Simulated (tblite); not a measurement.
## Geometry relaxation of C₇H₁₄Si (part 1 of 3)

C₇H₁₄Si, computed with GFN2-xTB geometry optimisation, gas phase (tblite 0.8.0).

It belongs to a series of runs on one base structure; here: H on C replaced by iPr.

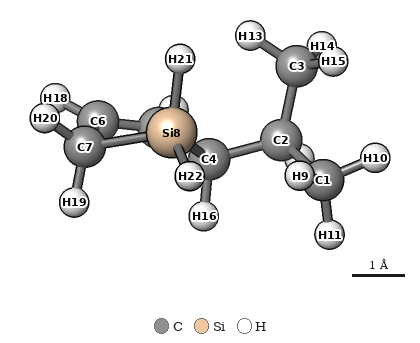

The structure as given in the input (ball-and-stick view, seen at a tilt; atoms are numbered from 1 in the order of the input).

## Results in brief

| quantity | value |
| --- | --- |
| outcome | converged |
| total energy | −648.4445 eV |
| hardware | 1 CPU thread, shared host |
| wall time | 1.2 s |
| peak memory | 0.18 GiB |

## Input file
```
{"job": {"kind": "relax", "xc": "GFN2-xTB", "basis": "xTB"}, "charge": 0, "multiplicity": 1}
C     -1.959500    -1.274300    -0.058400
C     -1.269300    -0.058700     0.556800
C     -1.724900     1.137200    -0.209500
C      0.180100    -0.307100     0.518300
C      1.062000     0.722800     1.086700
C      2.241600     0.789600     0.587100
C      2.598500    -0.170600    -0.469500
Si     0.904000    -0.398700    -1.204300
H     -1.481900    -1.537000    -1.013100
H     -3.021000    -0.996800    -0.218300
H     -1.975300    -2.125400     0.674600
H     -1.613900    -0.030500     1.619500
H     -0.887400     1.734000    -0.589000
H     -2.287600     1.799000     0.481100
H     -2.416300     0.804000    -1.008300
H      0.409400    -1.269300     1.052000
H      0.699400     1.413200     1.887400
H      3.000500     1.538000     0.935500
H      2.926600    -1.118400     0.011700
H      3.331400     0.220200    -1.188400
H      0.585000     0.804600    -1.980700
H      0.688100    -1.656400    -1.872800
```

The first line tells a small driver script what to run in tblite; the rest is the geometry in Å.

Launched with:
```bash
OMP_NUM_THREADS=1 python <driver script> task.json out
```

## The program's output
```
step      E/eV     max force
  0    -647.54651    3.938
  1    -647.77062    3.118
  2    -647.89112    0.588
  3    -647.94155    0.686
  4    -648.01280    0.884
  5    -648.04828    0.469
  6    -648.06963    0.330
  7    -648.08581    0.312
  8    -648.10437    0.448
  9    -648.12143    0.336
 10    -648.13440    0.237
 11    -648.14349    0.179
 12    -648.15161    0.268
 13    -648.16073    0.244
 14    -648.17057    0.240
 15    -648.18044    0.239
 16    -648.19052    0.255
 17    -648.20059    0.257
 18    -648.20959    0.211
 19    -648.21734    0.206
 20    -648.22500    0.226
 21    -648.23400    0.232
 22    -648.24355    0.246
 23    -648.25116    0.165
 24    -648.25664    0.152
 25    -648.26223    0.166
 26    -648.26825    0.188
 27    -648.27386    0.182
 28    -648.27908    0.159
 29    -648.28477    0.190
 30    -648.29164    0.199
 31    -648.29893    0.202
 32    -648.30533    0.206
 33    -648.31049    0.159
 34    -648.31542    0.184
 35    -648.32009    0.231
 36    -648.32665    0.253
 37    -648.33325    0.218
 38    -648.34151    0.212
 39    -648.34478    0.190
 40    -648.35202    0.163
 41    -648.35665    0.185
 42    -648.36114    0.207
 43    -648.36591    0.149
 44    -648.37021    0.129
 45    -648.37441    0.179
 46    -648.37820    0.179
 47    -648.38365    0.193
 48    -648.38805    0.132
 49    -648.39149    0.132
 50    -648.39394    0.120
 51    -648.39638    0.092
 52    -648.39863    0.092
 53    -648.39982    0.148
 54    -648.40157    0.102
 55    -648.40304    0.077
 56    -648.40525    0.069
 57    -648.40598    0.053
 58    -648.40674    0.054
 59    -648.40733    0.061
 60    -648.40818    0.062
 61    -648.40897    0.050
 62    -648.40973    0.060
 63    -648.41052    0.071
 64    -648.41153    0.082
 65    -648.41267    0.083
 66    -648.41379    0.073
 67    -648.41494    0.078
 68    -648.41636    0.071
 69    -648.41811    0.087
 70    -648.41966    0.086
 71    -648.42062    0.059
 72    -648.42133    0.061
 73    -648.42207    0.069
 74    -648.42288    0.080
 75    -648.42376    0.074
 76    -648.42466    0.068
 77    -648.42560    0.077
 78    -648.42660    0.077
 79    -648.42754    0.094
 80    -648.42807    0.091
 81    -648.42894    0.062
 82    -648.42963    0.056
 83    -648.43044    0.055
 84    -648.43102    0.058
 85    -648.43150    0.044
 86    -648.43185    0.035
 87    -648.43210    0.033
 88    -648.43232    0.035
 89    -648.43264    0.040
 90    -648.43305    0.049
 91    -648.43360    0.057
 92    -648.43436    0.063
 93    -648.43537    0.084
 94    -648.43647    0.075
 95    -648.43735    0.045
 96    -648.43791    0.045
 97    -648.43834    0.040
 98    -648.43884    0.048
 99    -648.43944    0.059
100    -648.44006    0.050
101    -648.44061    0.041
102    -648.44093    0.042
103    -648.44123    0.039
104    -648.44168    0.037
105    -648.44204    0.030
106    -648.44228    0.024
107    -648.44244    0.030
108    -648.44262    0.031
109    -648.44281    0.035
110    -648.44297    0.021
111    -648.44309    0.020
112    -648.44316    0.018
113    -648.44324    0.017
114    -648.44332    0.017
115    -648.44338    0.015
116    -648.44344    0.015
117    -648.44349    0.015
118    -648.44353    0.017
119    -648.44357    0.015
120    -648.44361    0.014
121    -648.44365    0.014
122    -648.44369    0.020
123    -648.44373    0.024
124    -648.44378    0.023
125    -648.44385    0.017
126    -648.44392    0.018
127    -648.44399    0.025
128    -648.44404    0.026
129    -648.44409    0.021
130    -648.44414    0.015
131    -648.44418    0.013
132    -648.44423    0.017
133    -648.44429    0.020
134    -648.44435    0.019
135    -648.44440    0.015
136    -648.44444    0.011
137    -648.44446    0.010
138    -648.44449    0.012
139    -648.44451    0.009
```

## Trajectory as extended XYZ (Å, eV, eV/Å), 22 of the 140 frames kept, from step=0 to step=139
```
22
Properties=species:S:1:pos:R:3:forces:R:3 step=0 energy=-647.54651
C    -1.9595   -1.2743   -0.0584   -0.9980  -0.6120   0.6910
C    -1.2693   -0.0587    0.5568   -1.2640  -1.3040   1.0410
C    -1.7249    1.1372   -0.2095   -0.7810   1.4670   0.1080
C     0.1801   -0.3071    0.5183    0.6340  -1.1000   0.3520
C     1.0620    0.7228    1.0867   -2.3270   1.2900   2.1800
C     2.2416    0.7896    0.5871    3.5100   1.7800   0.1260
C     2.5985   -0.1706   -0.4695    0.8810  -0.5640  -0.4230
Si    0.9040   -0.3987   -1.2043   -0.1830  -0.1580  -1.0000
H    -1.4819   -1.5370   -1.0131   -0.4230  -0.0960   0.5190
H    -3.0210   -0.9968   -0.2183    0.4900  -0.4560  -0.0960
H    -1.9753   -2.1254    0.6746    0.2650   0.5220  -0.9340
H    -1.6139   -0.0305    1.6195    0.1450   0.2970  -0.4350
H    -0.8874    1.7340   -0.5890   -0.4060  -0.2190  -0.0680
H    -2.2876    1.7990    0.4811    0.1370  -0.1750  -0.5750
H    -2.4163    0.8040   -1.0083    0.6320   0.6650   0.2310
H     0.4094   -1.2693    1.0520   -0.2800   0.4810  -0.2490
H     0.6994    1.4132    1.8874    0.2690  -0.7260  -0.6520
H     3.0005    1.5380    0.9355   -0.6320  -0.7550  -0.3020
H     2.9266   -1.1184    0.0117    0.2530   0.5650  -0.5130
H     3.3314    0.2202   -1.1884    0.0900  -0.3470   0.5300
H     0.5850    0.8046   -1.9807   -0.0030  -0.1840  -0.1620
H     0.6881   -1.6564   -1.8728   -0.0110  -0.3700  -0.3680
22
Properties=species:S:1:pos:R:3:forces:R:3 step=7 energy=-648.08581
C    -2.0282   -1.2987   -0.0176   -0.0080  -0.1110  -0.0730
C    -1.3215   -0.0836    0.5903   -0.1390  -0.0170  -0.1430
C    -1.7554    1.1779   -0.1676   -0.0400   0.0720  -0.1200
C     0.1845   -0.3163    0.5157   -0.0720   0.0670  -0.0170
C     1.0641    0.7525    1.1143    0.2460  -0.0350  -0.1880
C     2.2988    0.8346    0.6205   -0.2610  -0.1210  -0.0230
C     2.6336   -0.1452   -0.4736    0.0790  -0.0110  -0.0030
Si    0.9218   -0.4360   -1.2484    0.0850   0.0090   0.0420
H    -1.5508   -1.5630   -0.9609   -0.0830   0.0770  -0.0140
H    -3.0749   -1.0771   -0.2328    0.0710  -0.1230   0.2370
H    -1.9572   -2.1754    0.6260   -0.1000   0.1130   0.0600
H    -1.6273    0.0092    1.6390    0.0330  -0.0010   0.0110
H    -0.9122    1.7219   -0.5753    0.1590   0.1250   0.2250
H    -2.3290    1.8511    0.4629    0.0020   0.0120   0.0290
H    -2.3699    0.9121   -1.0224   -0.1210  -0.0180  -0.0230
H     0.3953   -1.2553    1.0506   -0.0270   0.0600  -0.0380
H     0.6867    1.3915    1.8998    0.0230  -0.0670  -0.0100
H     3.0432    1.5482    0.9479   -0.0850  -0.0950   0.0480
H     2.9996   -1.0790   -0.0423    0.0480  -0.0110   0.0990
H     3.4145    0.1964   -1.1440    0.0590   0.2200  -0.0220
H     0.5786    0.7621   -2.0363    0.0190  -0.2720  -0.0850
H     0.6954   -1.7087   -1.9474    0.1100   0.1270   0.0040
22
Properties=species:S:1:pos:R:3:forces:R:3 step=13 energy=-648.16073
C    -2.0553   -1.3099   -0.0073   -0.0170   0.0660   0.0610
C    -1.3507   -0.0810    0.5664    0.1480   0.1420   0.0910
C    -1.7687    1.1988   -0.1670   -0.0260   0.1430  -0.0340
C     0.1628   -0.3065    0.4859    0.0800  -0.1290  -0.0690
C     1.0596    0.7460    1.0856   -0.2150  -0.0340   0.1110
C     2.2948    0.8179    0.6134    0.0900   0.0870   0.0820
C     2.6722   -0.1362   -0.4792   -0.0140  -0.0200  -0.0260
Si    0.9633   -0.4585   -1.2502   -0.0900  -0.0620  -0.0810
H    -1.6099   -1.5577   -0.9629   -0.0220  -0.0580  -0.1720
H    -3.1141   -1.1387   -0.1565   -0.1710   0.1490   0.0220
H    -1.9628   -2.1702    0.6466    0.1460  -0.0690   0.1160
H    -1.6264    0.0223    1.6229   -0.0070  -0.0410   0.0260
H    -0.8931    1.7544   -0.4892    0.0150   0.0200  -0.0430
H    -2.3498    1.8694    0.4626   -0.0490  -0.1060   0.0930
H    -2.3747    0.9690   -1.0386    0.0700  -0.0140  -0.0860
H     0.3689   -1.2352    1.0385   -0.0310  -0.0350  -0.0360
H     0.6976    1.3600    1.8980   -0.0120   0.0080  -0.0400
H     3.0317    1.5166    0.9802    0.0040  -0.0070   0.0730
H     3.0618   -1.0568   -0.0350    0.0680   0.0350  -0.0370
H     3.4527    0.2633   -1.1246   -0.0810   0.0110  -0.0190
H     0.5794    0.6590   -2.1127    0.0130   0.0370  -0.0780
H     0.7504   -1.7065   -1.9784    0.1010  -0.1240   0.0430
22
Properties=species:S:1:pos:R:3:forces:R:3 step=20 energy=-648.22500
C    -2.0889   -1.2908    0.0108    0.0080   0.0930   0.0540
C    -1.3506   -0.0624    0.5395    0.1680   0.0120   0.0580
C    -1.7652    1.2368   -0.1685    0.0270  -0.1110   0.0680
C     0.1535   -0.3247    0.4422    0.0900  -0.0420  -0.0450
C     1.0393    0.7130    1.0822   -0.1600   0.0270   0.0350
C     2.2827    0.8023    0.6403    0.0790   0.0290   0.0230
C     2.6778   -0.1121   -0.4807    0.0320   0.0260  -0.0430
Si    0.9857   -0.4999   -1.2851    0.0250  -0.0230   0.0730
H    -1.7384   -1.5567   -0.9841   -0.0120   0.0590  -0.0210
H    -3.1588   -1.1119   -0.0324   -0.0760  -0.0180   0.0390
H    -1.8968   -2.1283    0.6785   -0.0870  -0.0820  -0.0750
H    -1.6008    0.0249    1.6081    0.0330   0.0750  -0.0880
H    -0.8838    1.8281   -0.4242   -0.1760  -0.0310   0.0830
H    -2.4022    1.8222    0.4960    0.0300   0.0350  -0.2210
H    -2.3145    1.0223   -1.0855    0.0850   0.0460   0.0830
H     0.3326   -1.2628    0.9921    0.0170   0.0200  -0.0730
H     0.6611    1.3314    1.8842   -0.0530  -0.0900   0.0090
H     3.0107    1.4790    1.0657   -0.0030  -0.0190  -0.0360
H     3.1507   -1.0057   -0.0610   -0.0560  -0.0040  -0.0830
H     3.4192    0.3486   -1.1307   -0.0170   0.0400  -0.0470
H     0.5956    0.5644   -2.2246    0.0200  -0.0730   0.0790
H     0.8807   -1.7982   -1.9646    0.0260   0.0290   0.1270
22
Properties=species:S:1:pos:R:3:forces:R:3 step=26 energy=-648.26825
C    -2.1310   -1.2638    0.0388   -0.0030   0.0160  -0.0070
C    -1.3311   -0.0523    0.5242   -0.1600  -0.0520  -0.0080
C    -1.7563    1.2525   -0.1647    0.0070  -0.0680  -0.0190
C     0.1630   -0.3480    0.3952   -0.1510   0.0570   0.0970
C     1.0197    0.6814    1.0780    0.1280  -0.0740  -0.0200
C     2.2742    0.7921    0.6683   -0.0290  -0.0340  -0.0650
C     2.6916   -0.0647   -0.4942   -0.0090   0.0140  -0.0070
Si    1.0292   -0.5443   -1.2959   -0.0050   0.0380   0.0380
H    -1.8810   -1.5064   -0.9957   -0.0340   0.1010   0.0810
H    -3.2040   -1.0868    0.1116    0.0780   0.0300  -0.0170
H    -1.8868   -2.1306    0.6557   -0.0590   0.0490  -0.0790
H    -1.5446    0.0649    1.5953    0.0420  -0.0260   0.0240
H    -0.9033    1.9040   -0.3264    0.1070  -0.0100   0.0110
H    -2.4684    1.7997    0.4491   -0.0650  -0.0540  -0.0050
H    -2.2252    1.0632   -1.1251    0.0530  -0.0800  -0.0920
H     0.3262   -1.2984    0.9238    0.0190  -0.0040   0.0650
H     0.5920    1.2564    1.8872    0.0980  -0.0440   0.0280
H     2.9975    1.4459    1.1316   -0.0010   0.0510  -0.0210
H     3.2115   -0.9558   -0.1335    0.0580   0.0390   0.0240
H     3.3835    0.4544   -1.1554    0.0310   0.0520   0.0440
H     0.6173    0.4390   -2.2904   -0.0760   0.1020  -0.0940
H     1.0157   -1.8828   -1.8793   -0.0280  -0.1050   0.0220
22
Properties=species:S:1:pos:R:3:forces:R:3 step=33 energy=-648.31049
C    -2.1774   -1.2222    0.0578   -0.0280  -0.0620  -0.0440
C    -1.3289   -0.0522    0.5419   -0.0510  -0.0370  -0.0460
C    -1.7395    1.2312   -0.1807    0.0340   0.0560  -0.0130
C     0.1590   -0.3708    0.3901    0.0050  -0.0210   0.0430
C     1.0308    0.6304    1.0897    0.0390   0.0440   0.0010
C     2.2729    0.7827    0.6639   -0.0350   0.0350  -0.0140
C     2.7009   -0.0201   -0.5292   -0.0280   0.0460   0.0250
Si    1.0309   -0.5620   -1.3035    0.1410   0.0040   0.0190
H    -1.9909   -1.3870   -1.0026   -0.0400  -0.0260   0.0020
H    -3.2388   -1.0265    0.2021    0.0350   0.0450  -0.0180
H    -1.9293   -2.1375    0.5909    0.0240   0.0020   0.0320
H    -1.5020    0.0891    1.6172   -0.0860  -0.0190  -0.0110
H    -0.8978    1.9139   -0.2371    0.0520   0.0880   0.0060
H    -2.5461    1.7335    0.3487   -0.0410  -0.0260  -0.0030
H    -2.0850    1.0250   -1.1916    0.1030  -0.0450  -0.0080
H     0.3208   -1.3222    0.9142   -0.0390  -0.1000   0.0390
H     0.6200    1.1630    1.9329    0.0430   0.0330   0.0910
H     2.9757    1.4505    1.1391    0.0470   0.0010  -0.0090
H     3.2782   -0.8869   -0.1898   -0.0250   0.0560  -0.0620
H     3.3678    0.5663   -1.1631   -0.0770  -0.0600  -0.0540
H     0.5893    0.3840   -2.3407    0.0000  -0.1370   0.0810
H     1.0791   -1.9627   -1.7516   -0.0710   0.1250  -0.0600
22
Properties=species:S:1:pos:R:3:forces:R:3 step=40 energy=-648.35202
C    -2.2223   -1.1884    0.0607   -0.0120  -0.0440  -0.0420
C    -1.3243   -0.0551    0.5434    0.0390  -0.0170   0.0190
C    -1.6936    1.2225   -0.2005    0.0070   0.0490  -0.0570
C     0.1616   -0.4047    0.4247    0.1160  -0.0050  -0.0280
C     1.0498    0.5855    1.1325    0.0740   0.0280   0.0200
C     2.2702    0.8022    0.6666    0.0520  -0.0950  -0.0090
C     2.7039    0.0499   -0.5567   -0.0950  -0.0750  -0.0780
Si    1.0446   -0.5904   -1.2641    0.0010  -0.0670  -0.1490
H    -2.1328   -1.3127   -1.0158    0.0840  -0.0440  -0.0400
H    -3.2618   -0.9563    0.2838   -0.0100  -0.0400   0.0240
H    -1.9646   -2.1312    0.5376   -0.0140   0.0010   0.0350
H    -1.5249    0.0928    1.6109   -0.0140   0.0500   0.0820
H    -0.9041    1.9673   -0.1246   -0.0370   0.0000   0.0710
H    -2.6157    1.6380    0.2073    0.0730   0.0190  -0.0960
H    -1.8513    0.9950   -1.2533    0.0290   0.0990  -0.0070
H     0.2845   -1.3747    0.9287    0.0160   0.0440   0.1030
H     0.6813    1.0797    2.0201   -0.0520  -0.0260   0.0180
H     2.9804    1.4632    1.1448   -0.0680   0.0150   0.0130
H     3.3478   -0.7870   -0.2671   -0.0290   0.0590   0.0300
H     3.3077    0.6684   -1.2249   -0.1420   0.0120   0.0460
H     0.5514    0.2488   -2.3614   -0.0180   0.0110   0.0640
H     1.1016   -1.9932   -1.6943    0.0000   0.0250  -0.0170
22
Properties=species:S:1:pos:R:3:forces:R:3 step=46 energy=-648.37820
C    -2.2269   -1.1836    0.0530    0.0520   0.0370   0.0650
C    -1.3159   -0.0587    0.5437    0.0680   0.0770   0.0040
C    -1.6538    1.2216   -0.2198   -0.0170   0.0710  -0.0050
C     0.1742   -0.4246    0.4547   -0.0330  -0.0480  -0.0560
C     1.0687    0.5638    1.1611   -0.1690  -0.0060  -0.0160
C     2.2744    0.7962    0.6709   -0.1070   0.0560   0.0250
C     2.6737    0.0637   -0.5735    0.0460   0.0260   0.0150
Si    1.0316   -0.6215   -1.2547   -0.1700  -0.0310   0.0450
H    -2.1457   -1.3098   -1.0252    0.0490   0.0100   0.0300
H    -3.2577   -0.9389    0.3017   -0.0360  -0.0350  -0.0880
H    -1.9838   -2.1304    0.5276    0.0530  -0.0230   0.0370
H    -1.5404    0.1073    1.6080    0.0240   0.0180  -0.0440
H    -0.9116    2.0008   -0.0472   -0.0060  -0.1100   0.0110
H    -2.6239    1.6046    0.0987    0.0380  -0.0320  -0.0230
H    -1.7108    1.0199   -1.2896    0.0890   0.0440   0.0790
H     0.2860   -1.3810    0.9898   -0.0270   0.0360  -0.0340
H     0.7019    1.0324    2.0646    0.0110  -0.0100  -0.0140
H     2.9735    1.4779    1.1383   -0.0020  -0.0720  -0.0380
H     3.3625   -0.7361   -0.2978    0.0620  -0.0480  -0.0620
H     3.2107    0.7152   -1.2591    0.0520   0.0470  -0.0390
H     0.5105    0.2183   -2.3432    0.0070  -0.0310   0.0870
H     1.0922   -2.0177   -1.7035    0.0160   0.0230   0.0200
22
Properties=species:S:1:pos:R:3:forces:R:3 step=53 energy=-648.39982
C    -2.2241   -1.1781    0.0587    0.0430   0.0230  -0.0110
C    -1.3177   -0.0510    0.5442    0.0210   0.0240   0.0510
C    -1.6130    1.2289   -0.2300    0.0430  -0.0440   0.0830
C     0.1615   -0.4444    0.4761   -0.0140  -0.0360  -0.0500
C     1.0535    0.5502    1.1701   -0.0150  -0.1050  -0.0020
C     2.2486    0.7930    0.6597    0.0040  -0.0210   0.0800
C     2.6452    0.0807   -0.5998    0.0080   0.0670   0.0680
Si    1.0044   -0.6573   -1.2290    0.0230   0.0000  -0.0310
H    -2.1174   -1.3056   -1.0164    0.0210  -0.0320  -0.0170
H    -3.2651   -0.9450    0.2784    0.0330  -0.0380  -0.0270
H    -1.9664   -2.1184    0.5421   -0.0440   0.0140   0.0150
H    -1.5431    0.1410    1.6010   -0.0640  -0.0170   0.0500
H    -0.9112    2.0082    0.0435    0.0840   0.1050   0.0620
H    -2.6174    1.5731   -0.0086   -0.1150   0.0590   0.0080
H    -1.5359    1.0634   -1.2975   -0.0010  -0.0530  -0.1210
H     0.2586   -1.3915    1.0275   -0.0250   0.0150  -0.0100
H     0.7015    0.9888    2.0947    0.0330   0.0450  -0.0500
H     2.9573    1.4603    1.1301    0.0120   0.0110  -0.0220
H     3.3859   -0.6862   -0.3627   -0.0090  -0.0060  -0.0110
H     3.1302    0.7690   -1.2902    0.0040   0.0120  -0.0590
H     0.4610    0.1831   -2.2969   -0.0430   0.0050  -0.0510
H     1.0933   -2.0425   -1.6964    0.0000  -0.0260   0.0450
22
Properties=species:S:1:pos:R:3:forces:R:3 step=60 energy=-648.40818
C    -2.2148   -1.1759    0.0561   -0.0070  -0.0090  -0.0230
C    -1.3217   -0.0437    0.5538   -0.0160  -0.0140   0.0060
C    -1.5955    1.2402   -0.2222    0.0070  -0.0310   0.0240
C     0.1542   -0.4541    0.4821   -0.0210   0.0280   0.0160
C     1.0551    0.5304    1.1755   -0.0020   0.0080   0.0070
C     2.2461    0.7850    0.6616    0.0140   0.0050  -0.0150
C     2.6358    0.0933   -0.6115    0.0070   0.0110   0.0250
Si    0.9953   -0.6628   -1.2270    0.0170  -0.0190   0.0320
H    -2.0780   -1.3173   -1.0137    0.0210  -0.0250  -0.0230
H    -3.2640   -0.9578    0.2445    0.0020   0.0410  -0.0190
H    -1.9683   -2.1091    0.5588   -0.0110   0.0040   0.0020
H    -1.5649    0.1428    1.6090    0.0180  -0.0160   0.0080
H    -0.9063    2.0220    0.0872   -0.0030   0.0240   0.0050
H    -2.6136    1.5825   -0.0508   -0.0110   0.0080   0.0310
H    -1.4705    1.0706   -1.2873   -0.0070   0.0190  -0.0340
H     0.2310   -1.4045    1.0300    0.0390   0.0220  -0.0110
H     0.7055    0.9871    2.0908    0.0100  -0.0110   0.0300
H     2.9526    1.4581    1.1281   -0.0070  -0.0090  -0.0130
H     3.3902   -0.6669   -0.3942   -0.0160   0.0050  -0.0220
H     3.1011    0.7933   -1.3071   -0.0270  -0.0110   0.0140
H     0.4270    0.1616   -2.2948   -0.0120  -0.0140  -0.0590
H     1.0931   -2.0555   -1.6703    0.0040  -0.0160   0.0200
```

Hardware: one thread of Arm Neoverse V1. The machine was shared with other jobs.
